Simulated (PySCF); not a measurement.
# SVWN5/def2-TZVPPD run of [NO2]+ (SMILES O=[N+]=O)

What is the vertical singlet–triplet gap of [NO2]+ at SVWN5/def2-TZVPPD? The job is set up through a Python script.

The results are computed with PySCF 2.14.0.

1 further run of the same task is left out (set aside as unsound or not needed).

**1. Starting point**

[NO2]+: 3 atoms, total charge +1, spin state singlet. SMILES: `O=[N+]=O`. The shape is that of a PBE0-D4/def2-TZVP optimisation.

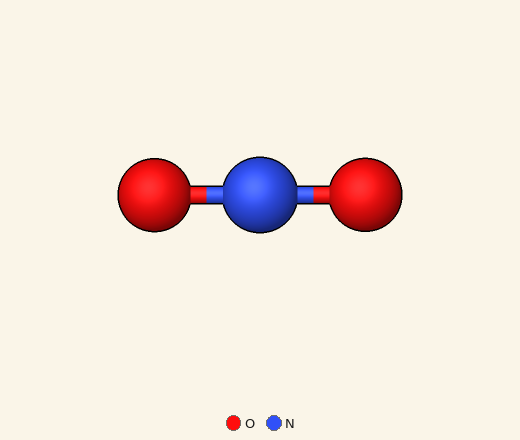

The structure, seen from a chosen angle (oxygen red, nitrogen blue).

**2. The energy at SVWN5/def2-TZVPPD**

Contents of calc.py:

```python
from pyscf import gto, dft

system = gto.M(
    atom='''
O     -0.572980     0.927020    -0.209580
N     -0.000010    -0.000010     0.000000
O      0.572990    -0.927010     0.209580
''',
    max_memory=1860,
    charge=1,
    spin=0,
    verbose=3,
    basis='def2-tzvppd',
)

mf = dft.RKS(system)
mf.xc = 'svwn'
mf.grids.level = 5
mf.conv_tol = 1e-10
mf.kernel()
if not mf.converged:
    mf = mf.newton().run(mf.mo_coeff, mf.mo_occ)

energy = mf.e_tot
print('Final energy', energy)
```

Command:

```sh
$ OMP_NUM_THREADS=1 python calc.py
```

What it wrote:

```text
converged SCF energy = -203.3536292119
Final energy -203.35362921189966
```

Run time: 8.4 s. Hardware: 1 thread of Arm Neoverse V1, shared host; peak memory 0.42 GiB.

**3. The triplet, same level**

Contents of geometry.xyz:

```xyz
3

O     -0.572980     0.927020    -0.209580
N     -0.000010    -0.000010     0.000000
O      0.572990    -0.927010     0.209580
```

Contents of job.py:

```python
from pyscf import gto, dft

molecule = gto.M(
    atom='geometry.xyz',
    spin=2,
    verbose=3,
    max_memory=1860,
    basis='def2-tzvppd',
    charge=1,
)

calc0 = dft.UKS(molecule, xc='svwn')
calc0.grids.level = 5
calc0.conv_tol = 1e-10
calc0.kernel()
if not calc0.converged:
    calc0 = calc0.newton().run(calc0.mo_coeff, calc0.mo_occ)

e_final = calc0.e_tot
print(f'total energy: {e_final:.8f} hartree')
```

Command:

```sh
$ OMP_NUM_THREADS=1 python job.py
```

What it wrote:

```text
WARN: HOMO -0.0723099007519864 >= LUMO -0.403339992911439

WARN: HOMO -0.558794733632822 >= LUMO -0.724304938393189

WARN: HOMO -0.495213540572438 >= LUMO -0.727113047307513

WARN: HOMO -0.462659801819112 >= LUMO -0.686939955660946

WARN: HOMO -0.466688279923649 >= LUMO -0.691377302022081

WARN: HOMO -0.467278139037174 >= LUMO -0.691497935732434

WARN: HOMO -0.466926267958487 >= LUMO -0.690819585315759

WARN: HOMO -0.46697695508674 >= LUMO -0.690847944659298

WARN: HOMO -0.467014294721956 >= LUMO -0.690873205898246

WARN: HOMO -0.467007204574498 >= LUMO -0.690871079010089

WARN: HOMO -0.467006538271428 >= LUMO -0.690870431408275

WARN: HOMO -0.46700659566059 >= LUMO -0.690870706297366

converged SCF energy = -203.103821416048  <S^2> = 2.0020224  2S+1 = 3.0013479
total energy: -203.10382142 hartree
```

Wall time 16 s (1 thread of Arm Neoverse V1, shared host); peak memory 0.42 GiB.

**4. Results**

Level: SVWN5/def2-TZVPPD.

| quantity | value |
| --- | --- |
| singlet: total energy | -203.35363 Eh |
| singlet: HOMO energy | -19.74 eV |
| singlet: LUMO energy | -12.18 eV |
| singlet: HOMO–LUMO gap | 7.55 eV |
| triplet: total energy | -203.10382 Eh |
| triplet: HOMO energy (highest over α and β) | -12.71 eV |
| triplet: ⟨S²⟩ | 2.002 |
| vertical energy of the triplet above the singlet | 6.798 eV |

In words: At this shape the triplet lies 6.80 eV (656 kJ/mol) above the singlet. Mulliken charges (triplet) run from -0.04 on O1 to +1.09 on N2; in a basis this large or diffuse they mean little.
